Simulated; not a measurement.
# How settings change the result for liquid tetramethoxysilane at 280 K (105 atoms), part 3 of 3

Aim: see how far forces, energy, pressure and gap of liquid tetramethoxysilane at 280 K (105 atoms) move when the settings change, and what each change costs. A setting counts as converged where the r.m.s. difference of forces stays under 1 % of the r.m.s. force.

Kohn-Sham DFT, PBE+D3(BJ), PAW (set soft_2), plane waves.

The cell: 20 C, 20 O, 5 Si and 60 H. The network of contacts between molecules at the start is that of the classical potential that made the cell. The density was typed from a rule of thumb and may lie off the real one at this temperature. Only the Γ point is sampled, in a cell whose shortest periodic width is 11 Å.

So far. Step 6 (Cutoff 200 eV): Forces differ from the reference by 649 meV/Å r.m.s., 83 % of their size, far over a tolerance of 1 %; the energy by +1714 meV/atom, the pressure by +3.1 GPa and the gap by -0.16 eV. The setting is coarser than the default on purpose. Step 7 (A changed input): The fault in the input: a lattice typed in bohr (crystal.lattice). The fix is to type the lattice in Å.

## 8. All settings compared

Differences are against the plane-wave reference (Kohn-Sham DFT, PBE+D3(BJ), PAW (set soft_2), plane waves), whose r.m.s. force component is 0.785 eV/Å. Energies are set beside the reference only for runs with its functional, potentials and electron count. The program adds a Pulay correction for the finite basis to its stress, so pressure follows the cutoff otherwise than in a code without one. Times are for 4 threads of Arm Neoverse V2, shared host. The reference's time includes grids, which some other runs skip.

```csv
run,"Δ force, r.m.s. (meV/Å)",share of r.m.s. force (%),Δ energy (meV/atom),Δ pressure (GPa),Δ gap (eV),cycles,time,host memory (GiB)
reference,-,-,-,-,-,9,12 s,1.2
functional revPBE+D3(BJ),59.7,7.61,-,0.415,0.162,9,10 s,1.2
functional HSE06+D3(BJ),200,25.5,-,-2.29,1.54,16,2.1 min,2.6
dispersion D3(BJ)+ATM,0.238,0.0303,-,0.0476,0,9,11 s,1.2
cutoff 200 eV,649,82.7,1714,3.11,-0.163,10,4.7 s,0.58
```

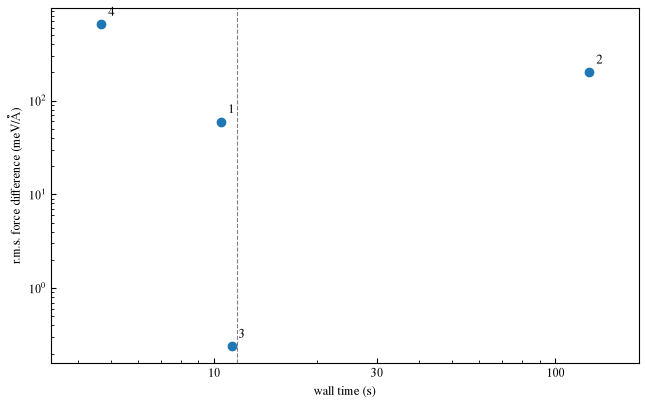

Force difference from the reference against wall time; the dashed line marks the reference's time. Points: 1 functional revPBE+D3(BJ); 2 functional HSE06+D3(BJ); 3 dispersion D3(BJ)+ATM; 4 cutoff 200 eV.

## 9. The reference in detail

With the settings judged, the reference run is read for its physics.

Length of the force by element:

```csv
element,coordination,atoms,mean length of the force (eV/Å),spread,least,most
C,all,20,1.80,0.740,0.742,3.01
H,all,60,1.09,0.596,0.163,2.88
O,all,20,0.871,0.486,0.338,1.94
Si,all,5,1.01,0.315,0.612,1.45
```

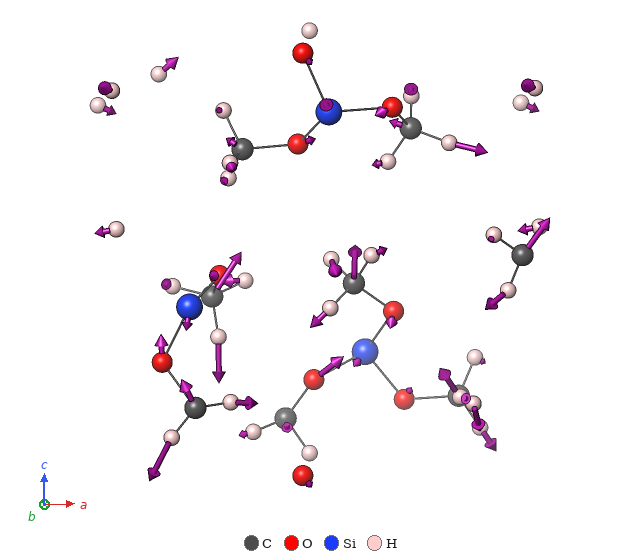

Forces as arrows; the longest in the cell is 3.01 eV/Å. Drawn is a slice 4 Å thick, seen along the normal of the ac plane. Bonds to atoms that aren't drawn are left out.

Intrinsic-atomic-orbital charges by element:

```
element  coordination  atoms  mean charge (e)  spread   least    most
      C           all     20           -0.304   0.019  -0.341  -0.263
      H           all     60            0.175  0.0148   0.145   0.209
      O           all     20           -0.654  0.0065  -0.669  -0.642
     Si           all      5             1.73  0.0094    1.72    1.74
```

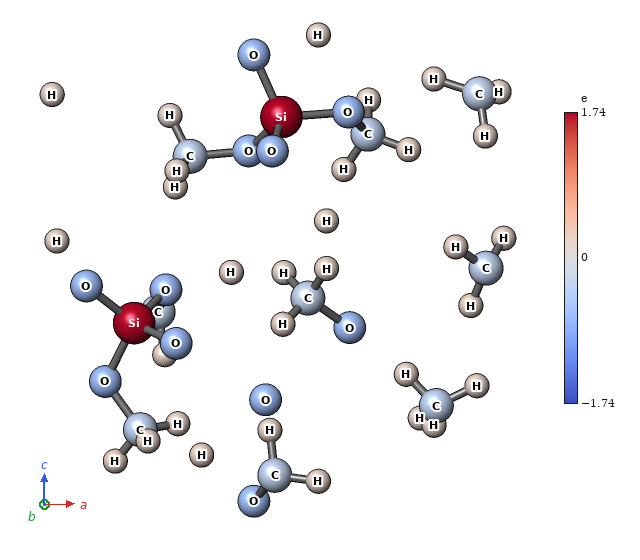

Atoms coloured by intrinsic-atomic-orbital charge. Drawn is a slice 4 Å thick, seen along the normal of the ac plane. Bonds to atoms that aren't drawn are left out.

States in the cell by windows of 1 eV, zero at the Fermi level; the larger projections on atomic orbitals stand beside the total:

```csv
from (eV),to (eV),total,O p,C p,H s,C s
-18,-14,0.0,0.0,0.0,0.0,0.0
-14,-13,23.6,4.0,0.7,6.7,9.2
-13,-12,16.4,2.5,0.5,4.8,6.4
-12,-10,0.0,0.0,0.0,0.0,0.0
-10,-9,10.0,3.8,2.6,1.4,0.4
-9,-8,28.8,12.0,9.6,3.9,0.3
-8,-7,38.8,11.7,17.4,8.1,0.1
-7,-6,42.3,12.4,19.4,8.9,0.1
-6,-5,0.1,0.0,0.0,0.0,0.0
-5,-4,17.5,9.2,3.1,3.5,0.0
-4,-3,42.7,27.0,5.8,7.3,0.0
-3,-2,19.8,15.3,1.5,2.6,0.0
-2,2,0.0,0.0,0.0,0.0,0.0
2,3,2.0,0.0,0.1,0.8,0.4
3,4,17.6,0.7,3.1,4.1,1.8
4,5,22.5,0.9,3.9,5.1,1.8
```

The curve was stored every 0.10 eV, coarse against its broadening of 0.08 eV, so these counts are rough.

Between -23 and -18 eV lie 40 more states.

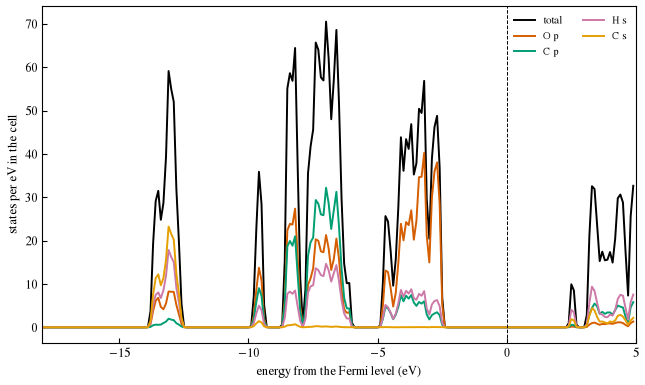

Total and projected density of states, with the broadening of the input.

The levels nearest the highest filled one (over half full), pooled over k-points and spins:

```
level less the highest filled one (eV)  occupation
                                -0.189           2
                                -0.149           2
                                -0.116           2
                               -0.0603           2
                               -0.0372           2
                                     0           2
                                  5.14           0
                                  5.81           0
                                  5.86           0
                                  5.92           0
                                  6.00           0
                                  6.03           0
```

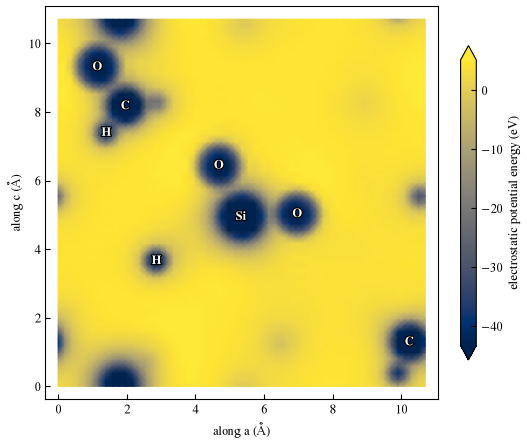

Electrostatic potential energy in the ac plane at fractional y = 0.476, with atoms of Si and O and H and C within 0.2 Å of it. With pseudopotentials it is smooth inside the atoms' cores, unlike the true potential. The map starts off the cell's origin, so that atoms lie inside it.

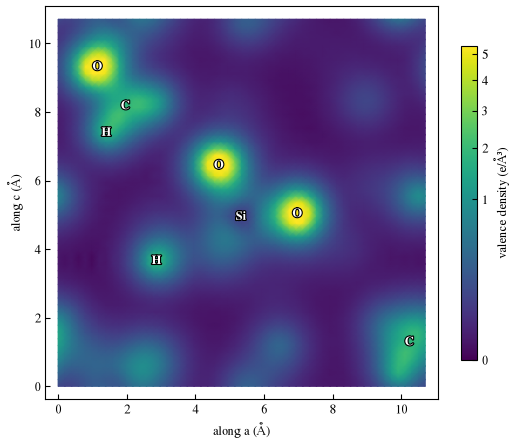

Valence density in the ac plane at fractional y = 0.476, with atoms of Si and O and H and C within 0.2 Å of it. It is the smooth field of the valence electrons, not physical close to the nuclei. The map starts off the cell's origin, so that atoms lie inside it. The colour scale is stretched toward low values.

Mean intrinsic-atomic-orbital charges: C -0.30, H +0.18, O -0.65, Si +1.73 e. The largest share in the top eV of filled states is O p (74 % of the projected weight), and in the lowest eV of empty states H s (40 % of the projected weight).

## 10. Distances and neighbours

These statistics describe the geometry on which the runs were made.

Density 1.03 g/cm³, 11.69 Å³ an atom.

Pair distribution functions g(r), in bins of 0.2 Å:

| r (Å) | total | H-H | H-C | H-O | H-Si | C-C | C-O |
| --- | --- | --- | --- | --- | --- | --- | --- |
| 1.00 | 2.89 | 0.00 | 13.25 | 0.00 | 0.00 | 0.00 | 0.00 |
| 1.20 | 1.59 | 0.00 | 7.30 | 0.00 | 0.00 | 0.00 | 0.00 |
| 1.40 | 0.87 | 0.00 | 0.00 | 0.00 | 0.00 | 0.00 | 11.99 |
| 1.60 | 0.84 | 0.59 | 0.00 | 0.00 | 0.00 | 0.00 | 0.00 |
| 1.80 | 1.45 | 4.43 | 0.00 | 0.00 | 0.00 | 0.00 | 0.00 |
| 2.00 | 1.01 | 0.15 | 0.00 | 4.42 | 0.00 | 0.00 | 0.00 |
| 2.20 | 0.40 | 0.32 | 0.00 | 1.33 | 0.00 | 0.00 | 0.00 |
| 2.40 | 0.26 | 0.52 | 0.00 | 0.41 | 0.00 | 0.00 | 0.00 |
| 2.60 | 0.92 | 0.47 | 0.06 | 0.85 | 1.38 | 0.00 | 0.00 |
| 2.80 | 0.94 | 0.56 | 0.31 | 1.29 | 4.11 | 0.00 | 0.74 |
| 3.00 | 0.84 | 0.78 | 0.59 | 1.10 | 1.82 | 0.00 | 1.64 |
| 3.20 | 0.73 | 0.58 | 0.95 | 0.75 | 0.80 | 0.00 | 1.66 |
| 3.40 | 0.81 | 0.90 | 0.95 | 0.61 | 1.10 | 0.41 | 1.37 |
| 3.60 | 0.98 | 1.08 | 0.87 | 0.88 | 2.69 | 0.76 | 1.02 |
| 3.80 | 1.07 | 0.94 | 1.30 | 1.03 | 0.79 | 2.02 | 1.61 |
| 4.00 | 1.30 | 1.26 | 1.69 | 1.38 | 0.72 | 1.67 | 1.69 |
| 4.20 | 1.18 | 1.21 | 1.19 | 1.52 | 0.83 | 2.06 | 0.41 |
| 4.40 | 1.21 | 1.25 | 1.38 | 1.14 | 0.68 | 2.90 | 0.81 |
| 4.60 | 1.15 | 1.19 | 1.23 | 1.07 | 1.00 | 2.17 | 0.64 |
| 4.80 | 1.21 | 1.26 | 1.60 | 0.99 | 0.50 | 1.06 | 0.69 |
| 5.00 | 0.98 | 0.96 | 1.17 | 0.91 | 1.11 | 0.88 | 0.98 |
| 5.20 | 0.94 | 0.97 | 1.03 | 0.81 | 1.02 | 0.54 | 1.05 |

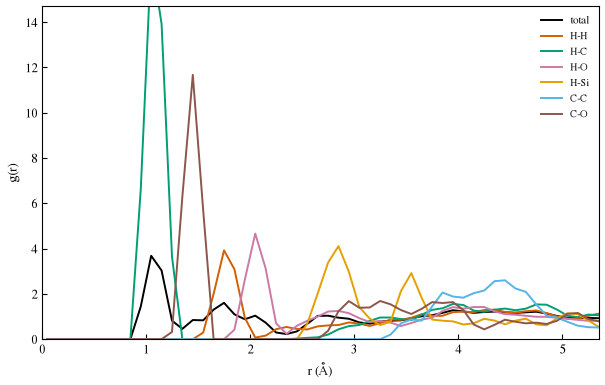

Pair distribution functions, lightly smoothed, with peaks cut at 14.

Bonds by pair of elements; cutoffs follow the first minimum of g(r), held within bounds set by covalent radii, and pairs that aren't listed don't count as bonded:

| pair A-B | cutoff (Å) | bonds | mean length (Å) | spread (Å) | shortest (Å) | B about A | A about B |
| --- | --- | --- | --- | --- | --- | --- | --- |
| H-C | 1.34 | 60 | 1.09 | 0.033 | 1.03 | 1 | 3 |
| C-O | 1.73 | 20 | 1.43 | 0.016 | 1.39 | 1 | 1 |
| O-Si | 2.08 | 20 | 1.65 | 0.016 | 1.61 | 1 | 4 |

How many atoms have how many bonded neighbours:

```
element  mean   1   2   4
      C     4   0   0  20
      H     1  60   0   0
      O     2   0  20   0
     Si     4   0   0   5
```

Bond angles, per cent of each kind in bins of 5°:

```csv
angle (°),H-C-O,H-C-H,O-Si-O,C-O-Si
95–100,0.0,1.7,0.0,0.0
100–105,15.0,18.3,6.7,0.0
105–110,43.3,31.7,60.0,0.0
110–115,30.0,36.7,33.3,40.0
115–120,11.7,11.7,0.0,55.0
120–125,0.0,0.0,0.0,0.0
125–130,0.0,0.0,0.0,5.0
```

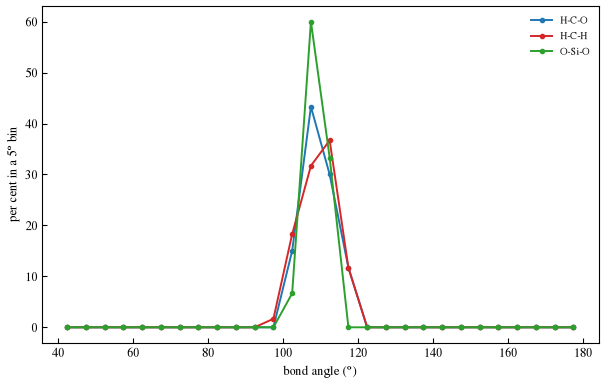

Distributions of the most common bond angles.

Bond angles (no mean is given where the spread exceeds 20°):

```
 angle  count  mean (°)  spread (°)
 H-C-O     60       110         4.2
 H-C-H     60       109         4.3
O-Si-O     30       109         2.5
C-O-Si     20       116         3.6
```

By these cutoffs all C atoms have 4, all H atoms have 1, all O atoms have 2 and all Si atoms have 4 bonded neighbours. The H-C-O angle averages 110° with a spread of 4°.

The surroundings of C9, which bears the longest force, nearest first, numbered as they follow in the input and with coordinates relative to it.

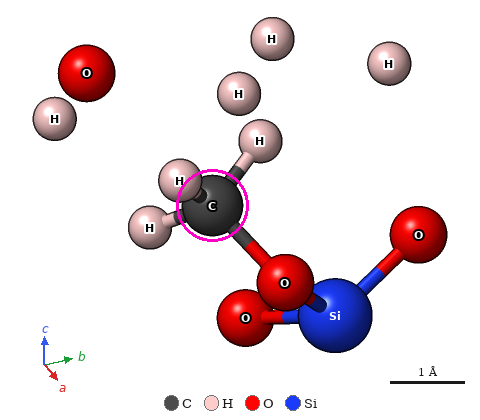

The atoms of the table, within 3.5 Å (arrows a, b, c point along x, y, z); some may hide others; the central atom is ringed.

```csv
atom,x,y,z,distance (Å),bonds,intrinsic-atomic-orbital charge (e),Fx,Fy,Fz (eV/Å)
C9,0.00,0.00,0.00,0.00,4,-0.28,0.24,2.46,1.71
H20,-0.64,-0.63,-0.57,1.06,1,0.19,-0.92,-0.11,-0.88
H19,0.40,-0.67,0.76,1.09,1,0.17,0.61,0.20,0.25
H21,-0.51,0.91,0.53,1.17,1,0.14,0.12,-2.06,-0.62
O8,1.05,0.64,-0.77,1.45,2,-0.66,-0.17,-0.63,-0.60
Si3,0.40,1.69,-1.88,2.56,4,1.73,-0.35,-0.29,-0.41
O4,-0.95,0.96,-2.52,2.86,2,-0.65,1.34,-0.75,1.15
H80,-2.64,1.54,-0.05,3.06,1,0.17,-1.18,-0.46,0.03
H39,0.89,0.42,3.04,3.20,1,0.17,-0.58,0.22,-0.15
H34,0.27,-2.50,2.07,3.25,1,0.16,-0.15,0.30,-0.05
O2,-0.02,3.08,-1.15,3.29,2,-0.65,0.07,0.59,0.21
H97,-0.98,3.01,1.04,3.33,1,0.17,-0.87,-0.20,1.06
O69,-3.43,-0.38,0.25,3.46,2,-0.66,-0.33,-0.61,0.05
```

The column of bonds counts only the pairs H-C within 1.34 Å, C-O within 1.73 Å, O-Si within 2.08 Å; other neighbours, such as metal atoms beside each other in a compound, aren't counted, and periodic images can show an atom twice.

## 11. Outcome

| Item | Value |
| --- | --- |
| free energy per atom | -195.3869 eV/atom |
| pressure | 1.711 GPa |
| r.m.s. force component | 0.7854 eV/Å |
| gap (highest filled to lowest empty level) | 5.136 eV |
| wall time of the 6 DFT runs | 3.7 min |

No finished run tests a higher cutoff or a denser k-mesh on its own, so convergence there is open. Of the numerical variants, cutoff 200 eV (83 %) lies over 1 %. Among the changes of functional, dispersion, potentials or spin set against this reference, functional HSE06+D3(BJ) moves the forces most, by 200 meV/Å r.m.s. (26 %). The gap changes by +1.54 eV with HSE06 (besides, the parameters of the dispersion term change with the functional).

Filled and empty levels are parted by 5.14 eV (at Γ alone); a semilocal functional tends to put such gaps too low. In a disordered cell it changes from sample to sample and from frame to frame. Counting bonds as in the table, all C atoms have 4, all H atoms have 1, all O atoms have 2 and all Si atoms have 4 bonded neighbours.

What to keep in mind: The force components of 0.79 eV/Å r.m.s. come partly from thermal motion and partly from the difference between the classical potential and DFT, above all in bond lengths inside molecules. The pressure of 1.7 GPa is that of one thermal frame, in which the classical model's bond lengths enter as well as the volume, without the kinetic term and with the strain of bonds inside molecules.

[Logs are printed without paths, hosts, clocks, repeated set-up lines and the standing remarks that a program may print on its own settings, such as how far it seeks lower states.]

[Hosts, paths, dates, database ids (printed as entryN), source tags and the programs' standing remarks are cut or masked in the printed files.]
